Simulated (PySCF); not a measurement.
# Run report: Se⁸⁺, atomic calculation

Se⁸⁺, configuration 1s2 2s2 2p6 3s2 3p6 3d8, multiplicity 3. Computed at this level: unrestricted revPBE, even-tempered 20s13p9d4f4g, spin-free X2C-1e, Gaussian nucleus (PySCF).

The program's output (extracts):
```
damping factor = 0
level_shift factor = 0
DIIS = <class 'pyscf.scf.diis.CDIIS'>
diis_start_cycle = 1
diis_space = 10
diis_damp = 0
SCF conv_tol = 1e-09
SCF conv_tol_grad = None
number electrons alpha = 14  beta = 12
XC functionals = PBE_R,PBE
    Y. Zhang and W. Yang.,  Phys. Rev. Lett. 80, 890 (1998)
    J. P. Perdew, K. Burke, and M. Ernzerhof.,  Phys. Rev. Lett. 77, 3865 (1996)
    J. P. Perdew, K. Burke, and M. Ernzerhof.,  Phys. Rev. Lett. 78, 1396 (1997)
cycle= 1 E= -2407.80376429167  delta_E= -0.0157  |g|= 0.0242  |ddm|= 0.059
cycle= 2 E= -2407.80379243108  delta_E= -2.81e-05  |g|= 0.0137  |ddm|= 0.00503
cycle= 3 E= -2407.80380362695  delta_E= -1.12e-05  |g|= 0.00308  |ddm|= 0.00167
cycle= 4 E= -2407.80380401583  delta_E= -3.89e-07  |g|= 0.000111  |ddm|= 0.000233
cycle= 5 E= -2407.80380401649  delta_E= -6.63e-10  |g|= 4.21e-06  |ddm|= 1.14e-05
converged SCF energy = -2407.80380401649  <S^2> = 2.000259  2S+1 = 3.0001727
```

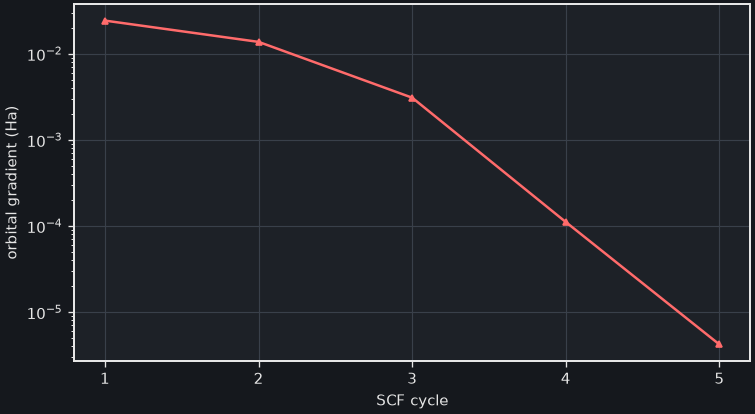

Fig. 1: Convergence: orbital gradient against the SCF cycle. The residual falls at every step. It goes from 0.024 to 4.2×10⁻⁶ in 5 steps.

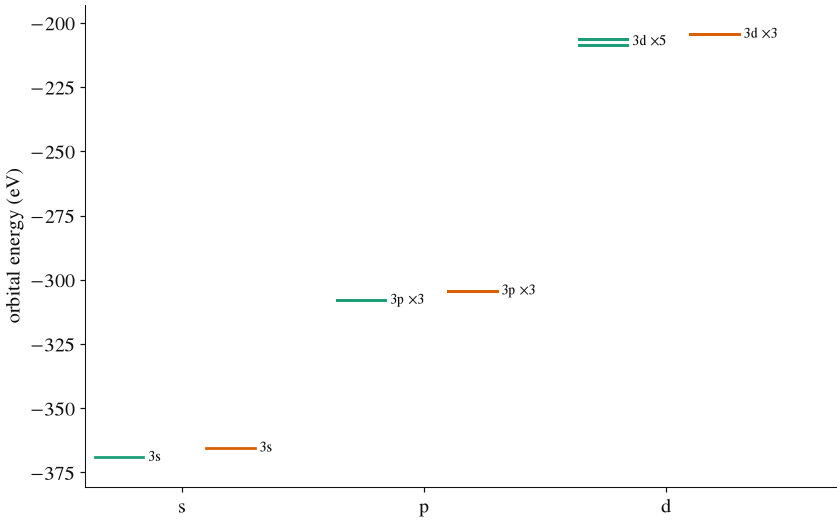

Fig. 2: Orbital energies of the mean field, from the top down to −369.1 eV, by angular momentum, α spin at the left of each column and β at the right; ×n counts the orbitals under one label. The highest filled orbital is 3d β at −204.4 eV, the lowest empty one d β at −202.1 eV.

The input:
```python
from pyscf import gto, scf, dft, mp, cc
mol = gto.M(atom="Se 0 0 0", charge=8, spin=2, symmetry="D2h",
            basis=gto.etbs([(0, 20, 0.4, 2.5), (1, 13, 0.52, 2.5), (2, 9, 0.52, 2.5), (3, 4, 3.7, 2.7), (4, 4, 5.5, 2.7)]),
            nucmod="G")
mf = dft.UKS(mol, xc="PBE_R,PBE").sfx2c1e()
mf.irrep_nelec = {'Ag': (5, 3), 'B1g': (1, 1), 'B2g': (1, 1), 'B3g': (1, 1), 'B1u': (2, 2), 'B2u': (2, 2), 'B3u': (2, 2)}
mf.kernel()
```

The script is an equivalent of what the driver set up; the driver started from orbitals of its own, so the log can be shorter than this script's would be, and it computed the properties (radii, ⟨L²⟩, response) afterwards. It held the occupations shell by shell, which the script's counts by irreducible representation don't always enforce.

The run was one of a batch that the task file lists, launched with:
```bash
OMP_NUM_THREADS=2 python <driver script> TASK.json OUT
```

Key numbers:

| quantity | value |
| --- | --- |
| outcome | converged |
| total energy | −2407.8038 hartree |
| ⟨S²⟩ | 2.000 |
| ⟨L²⟩ | 12.00 |
| SCF iterations | 5 |
| hardware | 2 threads of Arm Neoverse V2, 23 GiB of memory available, shared host |
| wall time | 2 s (CPU time 3.8 s) |
